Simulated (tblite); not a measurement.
**C₅H₁₀F₂OSi: geometry relaxation**

System: C₅H₁₀F₂OSi.
Method: GFN2-xTB geometry optimisation, gas phase (tblite 0.8.0).

It belongs to a series of runs on one base structure; here: constitutional isomer.

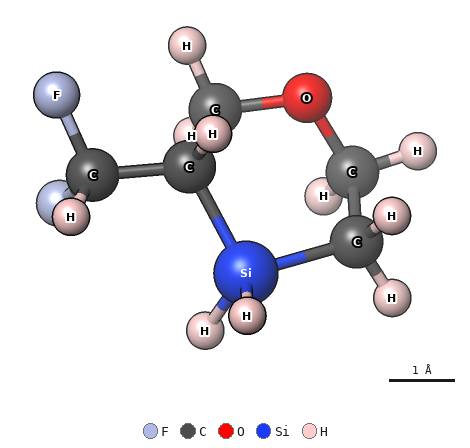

*The structure as given in the input (ball-and-stick view, seen at a tilt).*

Bond lengths as drawn: C–C 1.51 to 1.54 Å, C–F 1.35 to 1.38 Å, C–H 1.09 to 1.11 Å, C–O 1.43 to 1.44 Å, C–Si 1.87 Å and H–Si 1.48 Å.

The input
```
{"job": {"kind": "relax", "xc": "GFN2-xTB", "basis": "xTB"}, "charge": 0, "multiplicity": 1}
F      2.583400     0.260400    -1.083200
C      2.328100     0.415500     0.234400
F      3.139100    -0.489200     0.883500
C      0.882100     0.111500     0.546000
C      0.498900    -1.286500     0.032400
O     -0.859300    -1.620500     0.366000
C     -1.829900    -0.930200    -0.428400
C     -1.953500     0.533200     0.005500
Si    -0.301900     1.409900    -0.107800
H      2.637500     1.415200     0.551400
H      0.746100     0.090300     1.642000
H      0.635400    -1.383500    -1.058000
H      1.131100    -2.041600     0.505700
H     -2.785100    -1.438400    -0.264100
H     -1.592400    -1.028500    -1.487900
H     -2.291100     0.569800     1.058300
H     -2.710800     1.042100    -0.605100
H     -0.270800     2.639900     0.718800
H      0.003400     1.740000    -1.516900
```

The first line tells a small driver script what to run in tblite; the rest is the geometry in Å.

Machine: 1 CPU thread, shared host.

Launch command:
```bash
OMP_NUM_THREADS=1 python <driver script> task.json out
```

What the program printed
```
step      E/eV     max force
  0    -845.31980    1.164
  1    -845.37620    0.463
  2    -845.39329    0.274
  3    -845.40549    0.251
  4    -845.41704    0.242
  5    -845.42207    0.162
  6    -845.42516    0.118
  7    -845.42720    0.121
  8    -845.42861    0.104
  9    -845.42960    0.086
 10    -845.43047    0.075
 11    -845.43127    0.077
 12    -845.43193    0.069
 13    -845.43240    0.050
 14    -845.43277    0.051
 15    -845.43315    0.058
 16    -845.43358    0.064
 17    -845.43401    0.043
 18    -845.43444    0.046
 19    -845.43488    0.044
 20    -845.43533    0.059
 21    -845.43582    0.068
 22    -845.43635    0.056
 23    -845.43684    0.048
 24    -845.43720    0.048
 25    -845.43744    0.040
 26    -845.43763    0.033
 27    -845.43782    0.037
 28    -845.43803    0.032
 29    -845.43823    0.033
 30    -845.43842    0.035
 31    -845.43862    0.039
 32    -845.43884    0.036
 33    -845.43903    0.033
 34    -845.43916    0.021
 35    -845.43925    0.019
 36    -845.43934    0.022
 37    -845.43945    0.025
 38    -845.43957    0.025
 39    -845.43968    0.026
 40    -845.43978    0.024
 41    -845.43988    0.025
 42    -845.43997    0.021
 43    -845.44002    0.015
 44    -845.44005    0.012
 45    -845.44008    0.010
 46    -845.44009    0.008
```

Trajectory as extended XYZ (Å, eV, eV/Å), 6 of the 47 frames kept, from step=0 to step=46
```
19
Properties=species:S:1:pos:R:3:forces:R:3 step=0 energy=-845.31980
F     2.5834    0.2604   -1.0832    0.1010   0.1420  -0.0070
C     2.3281    0.4155    0.2344   -0.1270  -0.7370   0.4880
F     3.1391   -0.4892    0.8835   -0.0250   0.3300  -0.2630
C     0.8821    0.1115    0.5460    0.1110  -0.3100   0.3990
C     0.4989   -1.2865    0.0324   -0.8450  -0.2050   0.0330
O    -0.8593   -1.6205    0.3660    0.4080   0.3000  -0.6360
C    -1.8299   -0.9302   -0.4284    0.2220  -0.1480   0.7540
C    -1.9535    0.5332    0.0055   -0.6240   0.1020   0.1490
Si   -0.3019    1.4099   -0.1078    0.0180   0.9840  -0.6220
H     2.6375    1.4152    0.5514    0.1200   0.1190  -0.0660
H     0.7461    0.0903    1.6420    0.3210  -0.0680  -0.2490
H     0.6354   -1.3835   -1.0580    0.0040   0.2240   0.1450
H     1.1311   -2.0416    0.5057   -0.1420  -0.0560   0.1130
H    -2.7851   -1.4384   -0.2641    0.1170  -0.1410   0.1470
H    -1.5924   -1.0285   -1.4879    0.1810   0.1250  -0.1860
H    -2.2911    0.5698    1.0583   -0.0250  -0.1430  -0.4820
H    -2.7108    1.0421   -0.6051    0.1050  -0.2080   0.2040
H    -0.2708    2.6399    0.7188    0.0580  -0.2570  -0.1170
H     0.0034    1.7400   -1.5169    0.0220  -0.0530   0.1950
19
Properties=species:S:1:pos:R:3:forces:R:3 step=9 energy=-845.42960
F     2.5855    0.2743   -1.0798   -0.0120   0.0330   0.0340
C     2.3246    0.3923    0.2488   -0.0290   0.0010   0.0290
F     3.1583   -0.4866    0.8671    0.0210  -0.0160  -0.0410
C     0.8767    0.1052    0.5604   -0.0410   0.0050  -0.0040
C     0.4728   -1.2845    0.0365    0.0180   0.0030   0.0080
O    -0.8549   -1.6252    0.3381    0.0020   0.0310   0.0040
C    -1.8216   -0.9282   -0.4113   -0.0080   0.0200   0.0020
C    -1.9718    0.5393    0.0055    0.0100   0.0140  -0.0020
Si   -0.3031    1.4368   -0.1419   -0.0370   0.0070  -0.0070
H     2.6337    1.4036    0.5555    0.0240  -0.0120  -0.0090
H     0.7866    0.0797    1.6505    0.0300   0.0190   0.0040
H     0.6385   -1.3335   -1.0511    0.0170   0.0170   0.0240
H     1.0818   -2.0544    0.5194    0.0230  -0.0140  -0.0230
H    -2.7554   -1.4676   -0.2299   -0.0090  -0.0130  -0.0410
H    -1.5762   -0.9902   -1.4833   -0.0350  -0.0030   0.0170
H    -2.3185    0.5615    1.0397   -0.0090   0.0200  -0.0090
H    -2.7430    1.0085   -0.6032   -0.0050  -0.0290  -0.0030
H    -0.2502    2.6325    0.7111    0.0330  -0.0440  -0.0590
H     0.0264    1.7458   -1.5394    0.0100  -0.0380   0.0770
19
Properties=species:S:1:pos:R:3:forces:R:3 step=18 energy=-845.43444
F     2.5679    0.3035   -1.0815   -0.0110   0.0010   0.0140
C     2.3236    0.3944    0.2527   -0.0200   0.0170  -0.0080
F     3.1626   -0.4998    0.8418    0.0010  -0.0090  -0.0390
C     0.8774    0.1054    0.5749   -0.0160   0.0290  -0.0100
C     0.4732   -1.2806    0.0426    0.0290   0.0160   0.0040
O    -0.8558   -1.6244    0.3383    0.0020   0.0270   0.0000
C    -1.8261   -0.9296   -0.4095   -0.0060   0.0230  -0.0150
C    -1.9846    0.5389    0.0045    0.0440   0.0110   0.0030
Si   -0.3083    1.4269   -0.1378   -0.0050   0.0060   0.0020
H     2.6459    1.3986    0.5691   -0.0120  -0.0120   0.0290
H     0.7993    0.0870    1.6661   -0.0050  -0.0250  -0.0100
H     0.6452   -1.3157   -1.0440   -0.0230   0.0100  -0.0060
H     1.0864   -2.0559    0.5108   -0.0080  -0.0200   0.0260
H    -2.7583   -1.4763   -0.2396    0.0040   0.0000   0.0190
H    -1.5837   -0.9857   -1.4820    0.0120  -0.0080   0.0000
H    -2.3361    0.5714    1.0370   -0.0070  -0.0140  -0.0140
H    -2.7559    0.9999   -0.6118    0.0440  -0.0120   0.0090
H    -0.2259    2.6341    0.6918   -0.0120  -0.0120  -0.0130
H     0.0434    1.7171   -1.5309   -0.0110  -0.0280   0.0090
19
Properties=species:S:1:pos:R:3:forces:R:3 step=28 energy=-845.43803
F     2.5358    0.3582   -1.0866    0.0060   0.0060   0.0260
C     2.3192    0.3980    0.2555   -0.0130   0.0160  -0.0030
F     3.1641   -0.5241    0.7898    0.0040   0.0040  -0.0240
C     0.8776    0.1057    0.5900   -0.0020   0.0190  -0.0040
C     0.4732   -1.2754    0.0488    0.0160   0.0010   0.0100
O    -0.8547   -1.6183    0.3453   -0.0140  -0.0100  -0.0020
C    -1.8228   -0.9279   -0.4082   -0.0180   0.0060  -0.0090
C    -1.9818    0.5407    0.0029    0.0130  -0.0060  -0.0060
Si   -0.3043    1.4230   -0.1323   -0.0060  -0.0220   0.0060
H     2.6510    1.3875    0.6063    0.0070  -0.0180   0.0160
H     0.8017    0.0772    1.6806    0.0050   0.0010  -0.0110
H     0.6408   -1.3006   -1.0386   -0.0040  -0.0130  -0.0020
H     1.0844   -2.0542    0.5131    0.0120  -0.0260   0.0060
H    -2.7544   -1.4741   -0.2352   -0.0090  -0.0020   0.0010
H    -1.5781   -0.9899   -1.4800    0.0080  -0.0010   0.0080
H    -2.3502    0.5687    1.0292    0.0030   0.0260  -0.0150
H    -2.7385    1.0048   -0.6280    0.0010  -0.0100   0.0220
H    -0.2208    2.6444    0.6722   -0.0090   0.0070   0.0020
H     0.0479    1.6656   -1.5324    0.0010   0.0220  -0.0230
19
Properties=species:S:1:pos:R:3:forces:R:3 step=37 energy=-845.43945
F     2.5268    0.3991   -1.0859    0.0110   0.0120   0.0170
C     2.3191    0.3999    0.2580   -0.0090   0.0010  -0.0040
F     3.1671   -0.5391    0.7568   -0.0070  -0.0020  -0.0080
C     0.8781    0.1029    0.5914    0.0020   0.0120  -0.0040
C     0.4730   -1.2807    0.0541    0.0100   0.0110   0.0010
O    -0.8561   -1.6212    0.3510   -0.0070   0.0140  -0.0040
C    -1.8221   -0.9292   -0.4046   -0.0180   0.0090  -0.0060
C    -1.9781    0.5414    0.0002   -0.0040  -0.0080  -0.0050
Si   -0.3008    1.4206   -0.1397   -0.0060  -0.0210   0.0130
H     2.6558    1.3769    0.6391   -0.0010  -0.0200  -0.0090
H     0.8021    0.0769    1.6820   -0.0090   0.0050  -0.0120
H     0.6397   -1.3089   -1.0334    0.0020  -0.0070  -0.0050
H     1.0827   -2.0615    0.5183    0.0070   0.0030   0.0120
H    -2.7560   -1.4721   -0.2337   -0.0020  -0.0060   0.0100
H    -1.5743   -0.9940   -1.4757   -0.0010   0.0010   0.0110
H    -2.3466    0.5828    1.0259    0.0060  -0.0140  -0.0050
H    -2.7353    1.0033   -0.6313    0.0020  -0.0070   0.0000
H    -0.2309    2.6452    0.6608    0.0120   0.0100   0.0110
H     0.0459    1.6667   -1.5406    0.0120   0.0070  -0.0120
19
Properties=species:S:1:pos:R:3:forces:R:3 step=46 energy=-845.44009
F     2.5289    0.4282   -1.0852   -0.0030   0.0010   0.0040
C     2.3194    0.4008    0.2581   -0.0020  -0.0010   0.0000
F     3.1631   -0.5530    0.7358   -0.0060  -0.0010   0.0010
C     0.8774    0.1048    0.5867    0.0020   0.0000   0.0010
C     0.4730   -1.2811    0.0559    0.0040   0.0020   0.0010
O    -0.8568   -1.6191    0.3545    0.0020   0.0020  -0.0080
C    -1.8240   -0.9308   -0.4032    0.0000   0.0040  -0.0020
C    -1.9784    0.5407   -0.0028   -0.0010  -0.0020  -0.0010
Si   -0.3013    1.4213   -0.1447    0.0000  -0.0050   0.0020
H     2.6612    1.3673    0.6595    0.0000  -0.0060  -0.0020
H     0.7961    0.0817    1.6768    0.0030   0.0040  -0.0010
H     0.6414   -1.3187   -1.0313    0.0010   0.0030   0.0020
H     1.0818   -2.0579    0.5281    0.0010  -0.0010   0.0000
H    -2.7571   -1.4742   -0.2276    0.0040   0.0040   0.0010
H    -1.5773   -0.9990   -1.4740   -0.0020  -0.0080   0.0020
H    -2.3444    0.5816    1.0238    0.0010   0.0020  -0.0010
H    -2.7371    1.0008   -0.6336    0.0000  -0.0020   0.0010
H    -0.2271    2.6442    0.6594    0.0010   0.0030   0.0050
H     0.0515    1.6717   -1.5438   -0.0040   0.0020  -0.0060
```

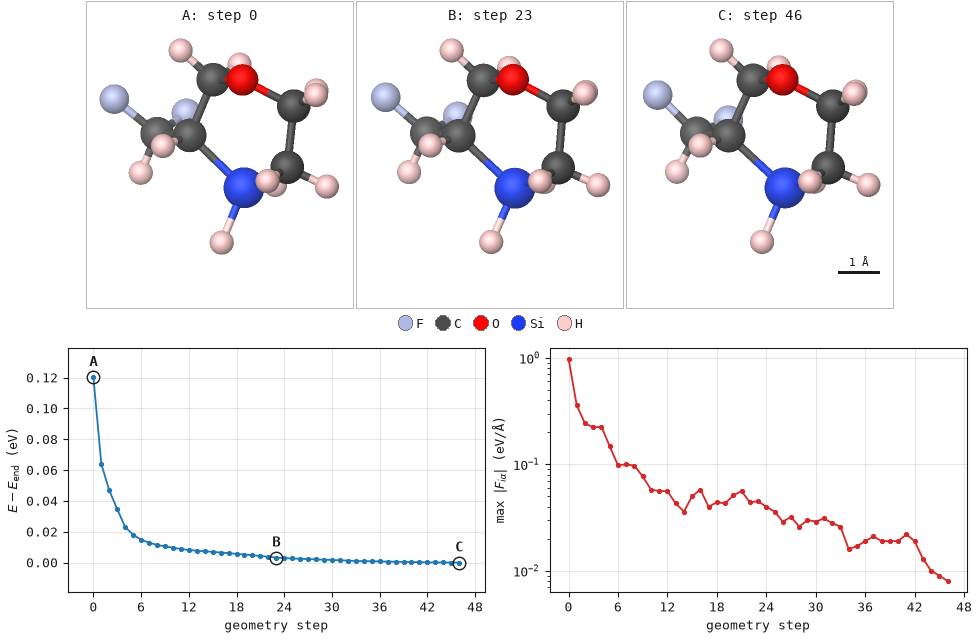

*Frames of the relaxation (ball-and-stick view, seen at a tilt) above the curves, on which the letters mark them (steps are counted from 0).*

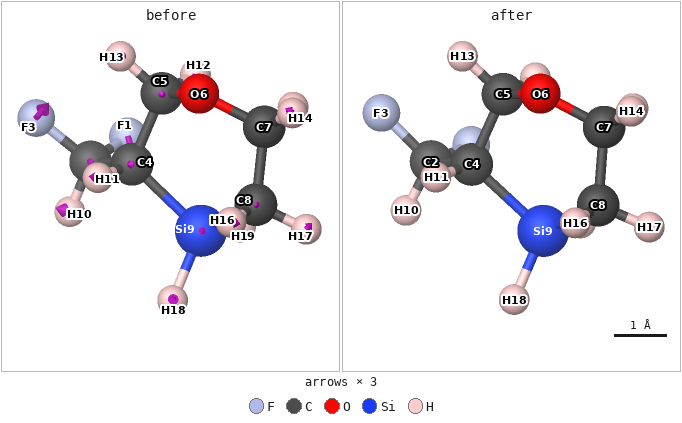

*Before (left) and after (right) the relaxation, at one scale (ball-and-stick view, seen at a tilt). The pink arrows give the displacements, magnified 3 times.*

Over 46 geometry steps the energy falls by 0.120 eV. Largest force component: 0.98 eV/Å at the start, 0.008 eV/Å at the end. The atom that moves furthest after the best rigid fit is F1 (0.18 Å). By element the largest moves are F 0.18 Å, H 0.12 Å, C 0.04 Å, Si 0.04 Å, O 0.01 Å. Distances before and after: C4–Si9 1.875 → 1.912 Å, C5–O6 1.438 → 1.404 Å, C8–Si9 1.873 → 1.900 Å, O6–C7 1.432 → 1.408 Å. Among the angles that change: Si9–C4–H11 106.4° → 110.5°, C4–C5–H12 112.3° → 109.4°, F3–C2–C4 109.5° → 112.3°. (Atoms are counted from 1 in the order of the input.)

Key numbers

```csv
quantity,value
outcome,converged
total energy,−845.4401 eV
wall time,1.2 s
peak memory,0.18 GiB
```

Hardware used: one thread of Intel Xeon at 2.5 GHz. The machine was shared with other jobs.
